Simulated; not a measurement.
Ta: single-point calculation

Ta (3 atoms in the cell), computed with DFT, r2SCAN, plane waves, PAW.

The run did not end well. Figures and captions count atoms from 1; the log counts them from 0 in places.

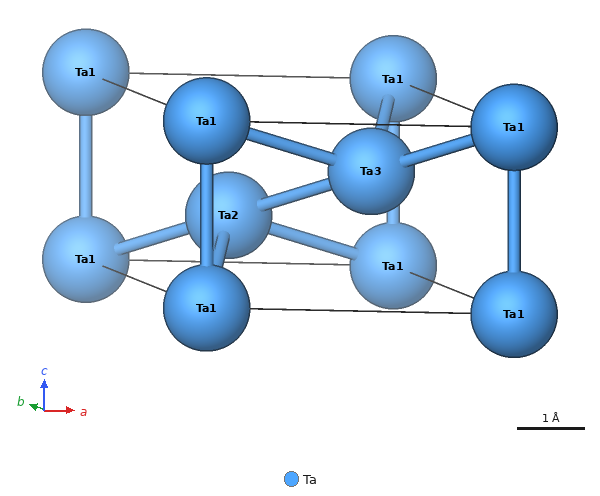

*The structure as given in the input (ball-and-stick view of the cell of the calculation, seen slightly off an axis; atoms are numbered from 1 in the order of the input).*

**Input file**
```yaml
crystal:
  lattice:
    - [0.0, 3.3058295633, -3.3058295633]
    - [-3.3058295633, 0.0, 3.3058295633]
    - [1.6529147816, 1.6529147816, 1.6529147816]
  atoms:
    - { symbol: Ta, position: [0.0, 0.0, 0.0] }
    - { symbol: Ta, position: [0.333333333, 0.666666667, 0.333333333] }
    - { symbol: Ta, position: [0.666666667, 0.333333333, 0.666666667] }
  symmetry: { detect: false }
kpoints:
  mp_grid: { grid: [10, 10, 14] }
scf:
  occupations: { method: fermi_dirac, width: 0.1 }
  algorithm: direct_min
  mixing: { preconditioner: ldos }
hamiltonian:
  xc: r2scan
  pseudopotentials: { kind: paw }
output:
  forces: true
  stress: true
  eigenvalues: true
  write_density: true
  write_potential: true
  elf: true
  volumetric_format: npy
```

Run as:
```bash
dft run input.yaml --threads 1 --pin off --max-ram 3584MiB --backend cpu --events-out ev --progress --plain --runs-dir out
```

**The program's output**
```
Engine: dft, x86_64-unknown-linux-gnu
Pseudopotentials: kind: paw
Pseudopotential: Ta, paw, valence charge 13, recommended cutoff 500 eV (meta_gga), Ta.paw
Functional definition: r2SCAN
  parameter k0 = 0.174
  parameter k1 = 0.065
  parameter a1 = 4.9479
  exchange = r2scan_x(k0 = k0, k1 = k1, a1 = a1)
  correlation = r2scan_c
Crystal: 3 atoms, lattice volume = 54.192 Å³
Basis set: ecut = 500 eV, 1385 PW (Γ), exchange–correlation on 144×144×96 points (64 copies of the dense FFT grid, shifted against one another)
Bands: 24, of which v1, the nominal top of the filled ones, is band 20 counted from 1 (19 counted from 0)
Symmetry: 1 space group operations
k-points: 704 of 1400 (time reversal used)
Non-local potential: Ta, projectors of the file, l = 0: 3, l = 1: 2, l = 2: 2, l = 3: 1
PAW form: soft (Blöchl's): semilocal exchange-correlation on the pseudo side does not see the compensation charge
PAW frozen core: Ta, regenerated for the run's functional (the file was generated under x = pbe(κ = 0.804, μ = 0.2195149727645171), c = pbe(β = 0.06672455060314922))
PAW one-centre angular grid: Ta, 590 points (default); XC on 160 Gauss nodes
Initial density: superposition of atomic densities (neutral atoms: chi_scale 0, normalization atom), corrected by the library's trained network
Initial wavefunctions: pseudopotential atomic-orbital guess
Functional: x = r2scan, c = r2scan; τ floored in thin density (d = 2e-4 eV/Å³)
SCF iter   1: F=—  HF=-29832.965224 eV  |F-HF|=—  |Δ(HF+E_count)|=         —  Δρ=6.06e-3  dr2=5.14e-3  dr2_τ=4.70e-2  ethr=1.77e-3  ⟨swp⟩=5.2  Hψ=66312  notcnv=1
SCF iter   2: F=—  HF=-29833.020198 eV  |F-HF|=—  |Δ(HF+E_count)|=   5.50e-2  Δρ=1.09e-3  dr2=5.95e-4  dr2_τ=1.06e-4  ethr=1.32e-5  ⟨swp⟩=4.2  Hψ=49288  notcnv=0
iter 3 solved again at ethr=8.90e-8 eV; its pass at ethr=1.53e-6 eV (dr2=3.47e-5 eV) is discarded
SCF iter   3: F=—  HF=-29833.020284 eV  |F-HF|=—  |Δ(HF+E_count)|=   8.56e-5  Δρ=2.61e-4  dr2=3.51e-5  dr2_τ=1.44e-5  ethr=8.90e-8  ⟨swp⟩=3.3  Hψ=76211  notcnv=0
iter 4 closing phase opened: the close's accurate solve read dr2=1.28e-7 eV against 1.00e-7 eV; the close is withheld, and while its budget lasts the loop goes on, solving accurately
SCF iter   4: F=-29833.020271 eV  HF=-29833.020271 eV  |F-HF|=1.38e-8  |Δ(HF+E_count)|=   1.28e-5  Δρ=7.99e-6  dr2=2.03e-8  dr2_τ=4.21e-9  ethr=8.90e-8  ⟨swp⟩=2.0  Hψ=134528  notcnv=0
```

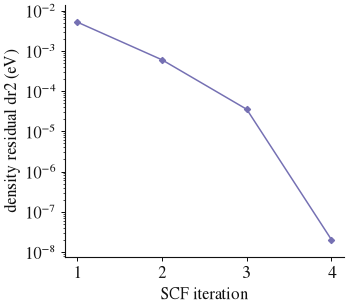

*Convergence of the self-consistent field: density residual dr2 against the SCF iteration.*

The run ended after 4 iterations.

```
Error: SIGTERM received: cancelled by the caller after 4 completed SCF iterations
```

**What the run reported**

| quantity | value |
| --- | --- |
| outcome | stopped at the time limit |
| space group (tolerance 0.01 Å) | Im-3m (229) |
| hardware | 1 thread of Intel Xeon (Granite Rapids), 64 GiB of memory available, shared host |
| wall time | 2.1 min |
| peak memory | 2.7 GiB |

**Diagnosis**

Settings chosen away from the usual ones: crystal.symmetry = {"detect": false}, scf.algorithm = "direct_min", scf.mixing.preconditioner = "ldos". The run was cut off by its time limit, so the output is incomplete. Warnings of the run: cancelled by the caller after 4 completed SCF iterations.
